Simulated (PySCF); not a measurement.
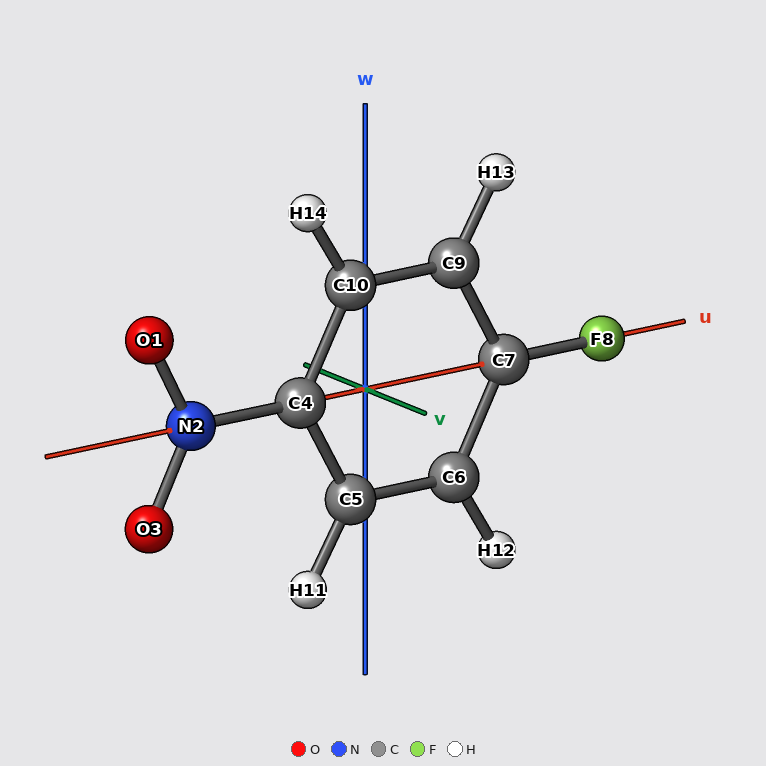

The lines u, v and w are the principal axes of the static dipole polarisability. The computed structure is the end point of a PBE0-D3(BJ)/def2-SVP optimisation. No frequency run is at hand to confirm it as a minimum. Computed with CAM-B3LYP/def2-SVPD (PySCF 2.14.0).

Along which axis is the molecule most polarisable, and along which least?

Most along u (in the molecular plane, nearly parallel to the C5–C6 bond), least along v (normal to the molecular plane).

Give the three principal values.

u 114.7, v 47.6, w 94.5 bohr³; mean 85.6, anisotropy 59.6 bohr³.

Cost: the TDDFT CAM-B3LYP/def2-SVPD run behind this (14 atoms in its input) took 4.8 min of wall time on one thread of Arm Neoverse V1, with a peak memory of 1.4 GiB. The host was shared with other jobs.
